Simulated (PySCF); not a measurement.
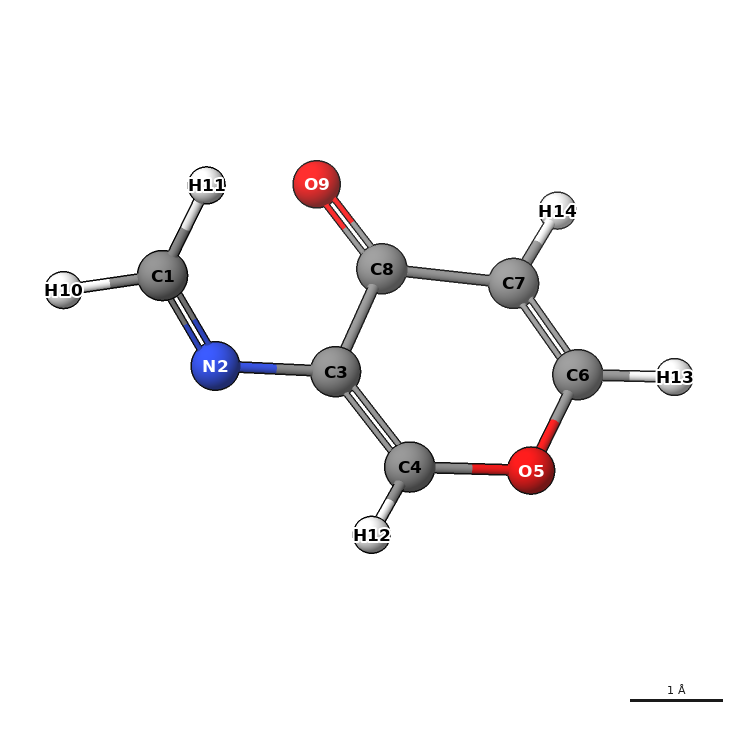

The view is orthographic, and the bar gives the scale. Geometry: a frame of a GFN2-xTB molecular-dynamics simulation, not a minimum.

Write Cartesian coordinates in Å in the frame of the picture: x to the right, y up, z towards the viewer, origin at the mean of the atomic positions.

```xyz
14
C6H5NO2
C   -2.38   0.63   0.92
N   -1.80  -0.36   0.46
C   -0.48  -0.42   0.09
C    0.33  -1.47   0.51
O    1.65  -1.51   0.22
C    2.16  -0.46  -0.50
C    1.46   0.54  -1.04
C    0.02   0.70  -0.75
O   -0.69   1.62  -1.06
H   -3.46   0.47   0.95
H   -1.89   1.61   1.33
H   -0.09  -2.21   1.14
H    3.22  -0.48  -0.54
H    1.94   1.34  -1.71
```

The PBE0/pcSseg-1 NMR shielding run behind this (14 atoms in its input) needed 63 s of wall time on one thread (processor not recorded).
